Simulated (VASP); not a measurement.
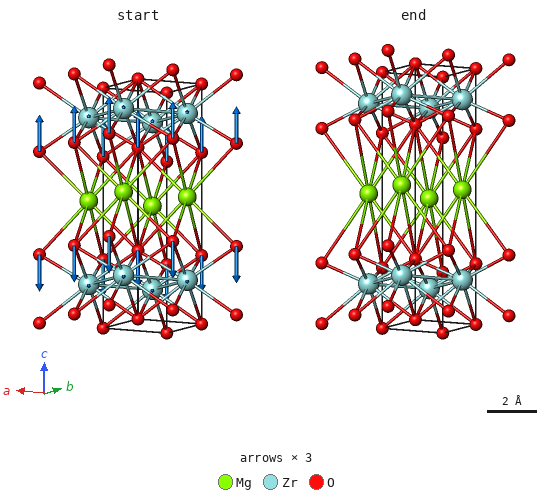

The structure of a crystal of MgZr2O3 (a generated structure, set up in P4/mmm) before (left) and after (right) a relaxation, at one scale. The blue arrows give the displacements (the part carried along by the change of the cell is left out), 3 times their true length.

The picture is a ball-and-stick view of the cell of the calculation, repeated 2 × 2 × 1 with one cell outlined, seen from a free direction.

The run lets cell and atoms move.

The calculation used VASP 6.6.1, Kohn-Sham DFT of a periodic cell, PBE, VASP PAW PBE potentials, recommended.

Input
```
ALGO = Fast
EDIFF = 1E-4
EDIFFG = -0.08
ENCUT = 520
GGA = PE
IBRION = 2
ISIF = 3
ISMEAR = 0
LASPH = T
LCHARG = F
LREAL = F
LWAVE = F
NELM = 60
NSW = 24
PREC = Normal
SIGMA = 0.15
```

Launched with:
```bash
cat potpaw_PBE.64/Mg/POTCAR potpaw_PBE.64/Zr_sv/POTCAR potpaw_PBE.64/O/POTCAR > POTCAR
mpirun -np 1 vasp_std > vasp.out
```

Q: What changed between the two?

A: The largest moves relative to the cell, 0.52 Å, are those of O atoms. Largest moves by element: O 0.52 Å, Zr 0.05 Å. Mg stays in place. Cell: a = b 2.993 → 2.843 Å (−5.0 %), c 10.004 → 10.666 Å (+6.6 %). Volume −3.8 %. Among the contacts that change: Mg–O 3.014 → 3.450 Å, O–Zr 2.499 → 2.225 Å, Zr–Zr 2.993 → 2.843 Å, Zr–Zr 3.054 → 3.151 Å. Among the angles between lasting bonds that change: Zr–O–Zr 115.8° → 129.2°, Zr–O–Zr 73.6° → 79.4°. The space group stays P4/mmm (No. 123). Over 23 geometry steps the energy falls by 1.931 eV per cell of the calculation. The largest force component goes from 2.6 to 0.066 eV/Å. The pressure goes from −18.57 to 0.08 GPa.

Limits of the set-up: without a dispersion correction the spacing of layers or molecules that only dispersion holds together is unreliable.

The PBE cell relaxation behind this (6 atoms in its input) needed 2.8 min on one MPI rank of Intel Xeon 6975P-C (Granite Rapids). The host was shared, so the time is rough.
